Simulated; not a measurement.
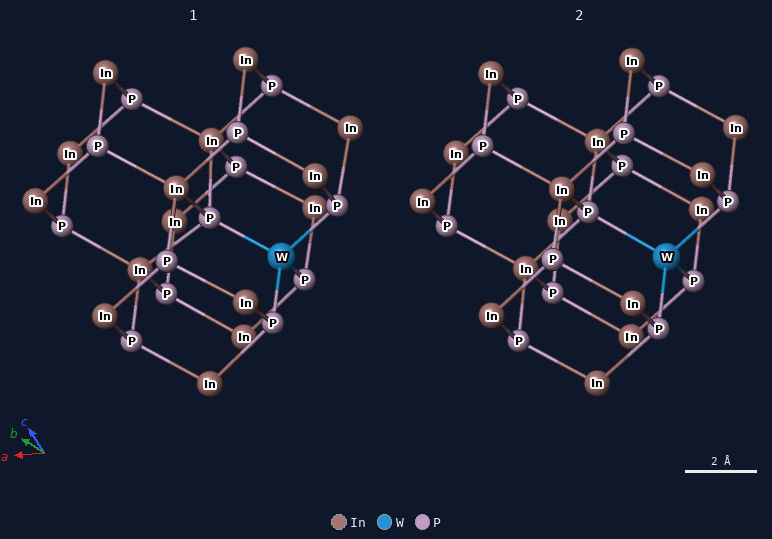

Two geometries of a defect cell of composition In$_{63}$WP$_{64}$ (cell charge +2), drawn at one scale. One is the start of a relaxation, the other its converged end. A ball-and-stick model of the atoms within 5.8 Å of the atom that moves most (axes of the cell of the calculation (origin shifted)), seen from a free direction.

Level of theory: DFT, PBEsol, PAW, plane waves. Settings: plane-wave cutoff 420 eV; k-point mesh 1 × 1 × 1; mesh shifted by (0.25, 0.25, 0.25); collinear spin; atoms relaxed in a fixed cell; force threshold 0.03 eV/Å; at most 80 steps.

Which one is relaxed?

Answer. Structure 1 is the relaxed one. The atoms of the start lie slightly off their symmetric places, so part of the fall in energy undoes that. A P atom moves most: 0.27 Å along [−1 −2 −2]. By element the largest moves are P 0.27 Å, In 0.06 Å, W 0.03 Å. The lattice vectors keep their values. Near-neighbour distances that change, for instance: P–W 2.570 → 2.321 Å, P–W 2.531 → 2.332 Å, In–P 2.488 → 2.663 Å, In–P 2.539 → 2.666 Å. Among the angles between lasting bonds that change: In–P–In 111.7° → 104.6°, In–P–W 107.6° → 114.0°, In–P–In 110.8° → 104.6°. Over 4 geometry steps the energy falls by 1.912 eV per cell of the calculation. The largest force component goes from 1.6 to 0.028 eV/Å. Cost: 19 s on 1 × NVIDIA GB200 with 8 threads of Arm Neoverse-V2, peak memory 3 GiB.

Limits of the set-up: the cell is charged, on a uniform background, and energies carry no finite-size correction.
